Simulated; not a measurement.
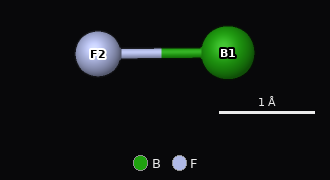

Figure 1. The structure (ball-and-stick view, seen on its broad side; atoms are numbered from 1 in the order of the input). Bond lengths as drawn: B–F 1.38 Å.

# BF (charge −1): single-point calculation

System: BF (13768-60-0), charge −1, multiplicity 2.
Method: BLYP/def2-TZVPP, UKS.

The geometry was optimised with B3LYP/def2-SVP.

### Input
```yaml
crystal:
  periodic: [false, false, false]
  atoms:
    - {symbol: B, position_ang: [-0.000000, 0.000000, -0.067103]}
    - {symbol: F, position_ang: [0.000000, -0.000000, 1.311493]}
basis:
  gaussian: {orbitals: def2-TZVPP}
hamiltonian: {xc: {name: BLYP}}
magnetization: {spin_polarized: true, initial_magnetization: 1}
total_charge: -1
```

Launch command:
```bash
dft run molecule.yaml --threads 1 --pin off --max-ram 3480MiB --events-out events.jsonl --progress --plain --runs-dir runs
```

### Output
```
Functional definition: BLYP
  name "BLYP"
  parameter beta = 0.0042
  parameter a = 0.04918
  parameter b = 0.132
  parameter c = 0.2533
  parameter d = 0.349
  exchange = b88_x(beta = beta)
  correlation = lyp_c(a = a, b = b, c = c, d = d)
325 factors; their error is unknown
mean field evaluation 1: about -3347.8935 eV, gradient 1.1e2 eV
mean field evaluation 2: about -3292.8095 eV, gradient 1.7e2 eV
mean field evaluation 4: about -3391.6269 eV, gradient 9.8e0 eV
mean field evaluation 8: about -3392.3176 eV, gradient 1.4e-1 eV
mean field evaluation 16: about -3392.3151 eV, gradient 8.3e-6 eV
mean field evaluation 32: about -3392.3151 eV, gradient 1.3e-4 eV
mean field -3392.31514697 eV, -124.6652822574 hartree, gradient 6.7e-6 eV, S^2 0.752965; 3 other end points of the search recorded, 0 dependent functions left out
reference -3392.31536306 eV, -124.6652901985 hartree; 8, 7 occupied and 54, 55 virtual orbitals, 325 factors
Total energy: -3392.31536306 eV, -124.6652901985 hartree
```

### Key numbers

```json
{"quantity": "outcome", "value": "converged"}
{"quantity": "total energy", "value": "−124.665290 hartree"}
{"quantity": "basis functions", "value": "62"}
{"quantity": "⟨S²⟩", "value": "0.753"}
{"quantity": "SCF solution under orbital rotations", "value": "stable"}
{"quantity": "hardware", "value": "1 thread of Arm Neoverse V2, 24 GiB of memory available, shared host"}
{"quantity": "wall time", "value": "1.1 s"}
{"quantity": "peak memory", "value": "0.084 GiB"}
```
